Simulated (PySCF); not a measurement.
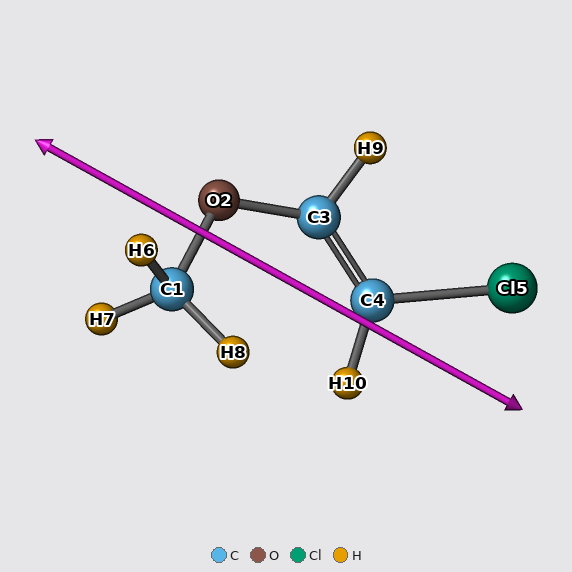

The double arrow shows the direction of the transition dipole to excited singlet state 3 (its length means nothing). Geometry: a frame of a GFN2-xTB molecular-dynamics simulation, not a minimum. Properties computed with TDDFT PBE0/def2-SVPD, vertical, gas phase, core orbitals frozen in the response (PySCF 2.14.0).

> Where does the transition lie, and how strong is it?

6.66 eV (186 nm), oscillator strength 0.033, mainly HOMO → LUMO+2 (weight 0.90); transition dipole 1.14 D.

Time and hardware: the TDDFT PBE0/def2-SVPD run behind this (10 atoms in its input) took 28 s on one thread (processor not recorded).
